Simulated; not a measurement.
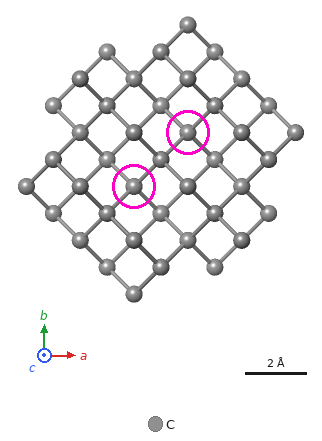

Perfect C. A ball-and-stick model of the atoms within 4.7 Å of one point, in a slice 4.2 Å thick across the line of sight, seen along the c axis.

The calculation used DFT, PBEsol, PAW, plane waves. (plane-wave cutoff 420 eV; k-point mesh 1 × 1 × 1; mesh shifted by (0.25, 0.25, 0.25); collinear spin) Fermi-Dirac smearing of 0.01 eV. The axes drawn are those of the host's conventional cell.

Two carbon atoms are replaced by cadmium, the two sites 2.5 Å apart at the ringed places, in charge state 0. The supercell has 64 sites, and the atoms are relaxed at the host's cell.

How do the neighbours respond?

One site: in the host the C atom has 4 C at 1.54 Å; the Cd atom ends with 4 C at 1.89 to 1.91 Å. The other site: in the host the C atom has 4 C at 1.54 Å; the Cd atom ends with 4 C at 1.87 to 1.91 Å. Of the host's atoms, a carbon atom moves furthest from its site, by 0.54 Å. The cell ends without a net magnetic moment.

The relaxed defect, seen from the same direction:

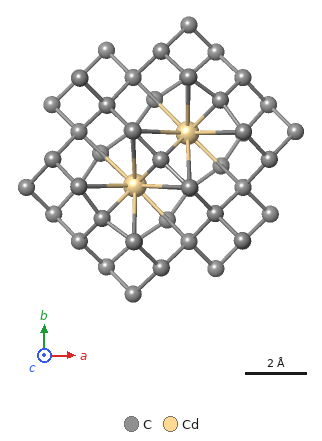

Limits of the set-up: the periodic images lie only 7.1 Å apart, so the values are limited by the cell's size.

Time and hardware: the PBEsol relaxation behind this (64 atoms in its input) took 66 s on 7 threads of Arm Neoverse V2. Command: `dft run in.yaml --threads 7 --pin off --max-ram 13300MiB --runs-dir r --events-out ev --progress --plain`. The machine was shared, and the program was a development build.
